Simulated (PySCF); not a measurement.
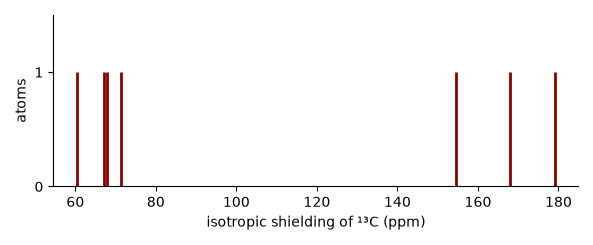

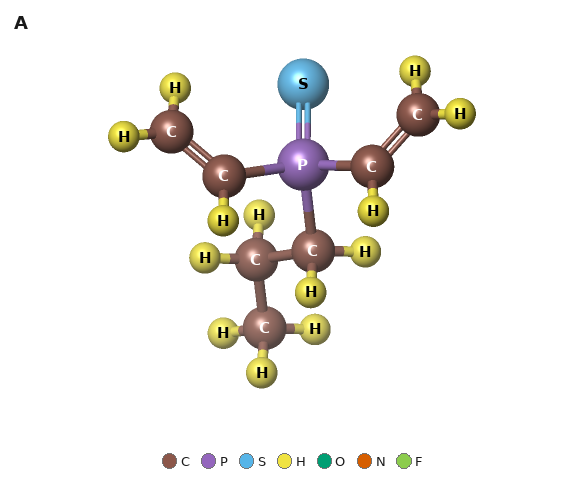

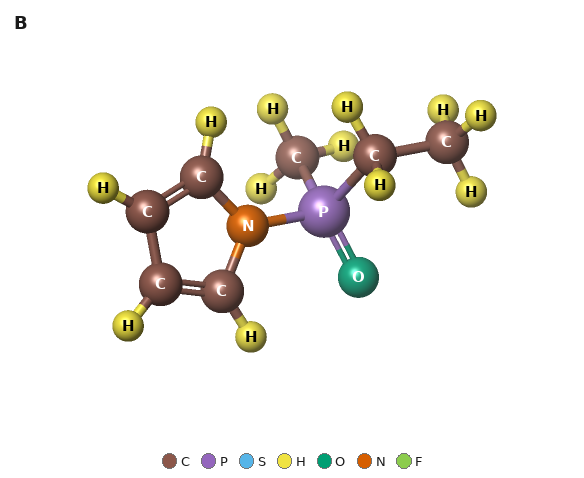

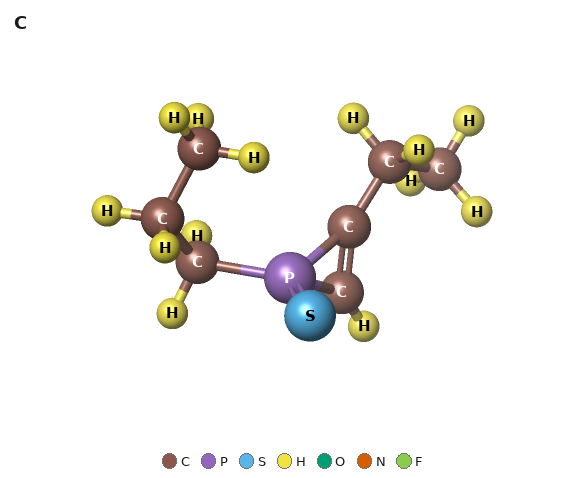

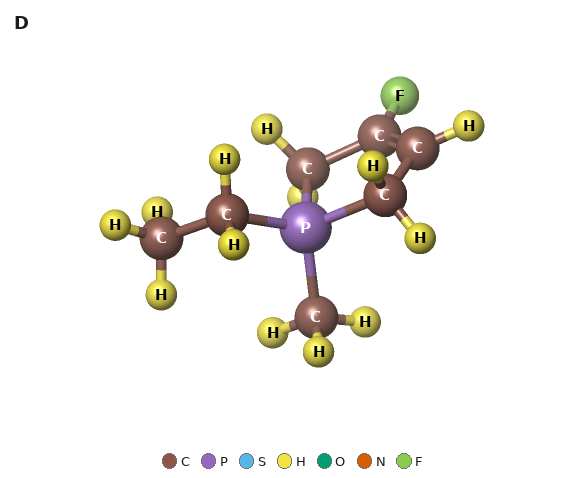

The sticks are computed shieldings of one of the molecules, for one fixed geometry (GFN2-xTB) with near-equal lines merged to their mean. Low shielding means a high chemical shift. Method: GIAO PBE0/pcSseg-1 NMR shielding, non-relativistic, gas phase (PySCF 2.14.0).

### Match the spectrum to a structure.

B, `CC[P@@](C)(=O)n1cccc1`. Its 7 C atoms give lines at 60.4, 67.3, 67.8, 71.3, 154.5, 167.9, 179.0 ppm.

The geometry is semi-empirical. Around P such bond lengths and angles can be off by a tenth of an ångström or more and by several degrees, and values that hang on the shape move with them.

Cost: 4 timed runs behind this (PBE0/pcSseg-1 NMR shielding; inputs of 22 atoms) took 2 to 3.2 min of wall time each, on one thread (processor not recorded).
